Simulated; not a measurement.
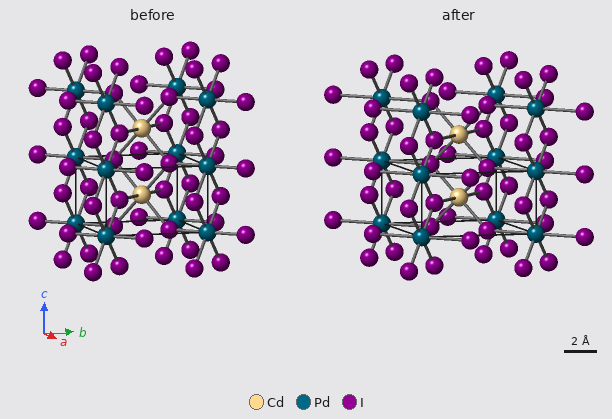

The structure of a crystal of CdPdI$_{4}$ (built on the AlSbO4-65 type type) before (left) and after (right) a relaxation, at one scale.

The picture is a ball-and-stick view of the cell of the calculation, repeated 1 × 1 × 2 with one cell outlined, seen slightly off an axis.

All numbers below come from DFT, r2SCAN+rVV10, plane waves, PAW.

Input file:
```yaml
crystal:
  lattice:
    - [4.7812559949, -4.7597841537, 0.0]
    - [4.7812559949, 4.7597841537, 0.0]
    - [0.0, 0.0, 4.2742507343]
  atoms:
    - { symbol: Cd, position: [0.5, 0.5, 0.5] }
    - { symbol: Pd, position: [0.0, 0.0, 0.0] }
    - { symbol: I, position: [0.7102955064, 0.7102955064, 0.0] }
    - { symbol: I, position: [0.8141434484, 0.1858565516, 0.5] }
    - { symbol: I, position: [0.1858565516, 0.8141434484, 0.5] }
    - { symbol: I, position: [0.2897044936, 0.2897044936, 0.0] }
kpoints:
  mp_grid: { grid: [4, 4, 6] }
hamiltonian:
  xc: r2scan
  dispersion: rvv10
scf:
  occupations: { method: fermi_dirac, width: 0.03 }
relax:
  f_tol: 0.01
  cell: {}
  max_steps: 120
output:
  write_density: true
  write_potential: true
  elf: true
  volumetric_format: npy
```

Command:
```bash
dft run input.yaml --threads 2 --pin off --max-ram 2211MiB --backend cpu --events-out ev --progress --plain --runs-dir out
```

Question: Summarise the run.

Answer: The run was cut off at its time limit before the relaxation converged, so the last structure is only a point on the way. After 11 geometry steps the energy has fallen by 29.8 meV per atom. Largest force component: 0.26 eV/Å at the start, 0.14 eV/Å at the end. The pressure goes from 1.24 to −0.39 GPa. The largest moves relative to the cell, 0.29 Å, are those of I3 and I6. I3 goes along [−1 −1 0]. Cd and Pd stay in place. Cell: a = b 6.747 → 7.511 Å (+11.3 %), c 4.274 → 4.038 Å (−5.5 %), γ 89.7° → 83.6°. Volume +16.4 %. Some distances before and after: Pd2–I3 2.770 → 3.534 Å, Cd1–I4 2.991 → 3.306 Å, Pd2–I4 2.774 → 2.640 Å, Cd1–I3 2.934 → 2.887 Å. Among the angles between lasting bonds that change: I3–Cd1–I3 93.5° → 88.7°, Cd1–I3–Cd1 93.5° → 88.7°, I3–Cd1–I6 86.5° → 91.3°. The space group stays Cmmm (No. 65). The run took 12 min on 2 threads of Intel(R) Xeon(R) Processor @ 2.50GHz (Skylake/Cascade Lake) (shared host), peak memory 1.3 GiB.
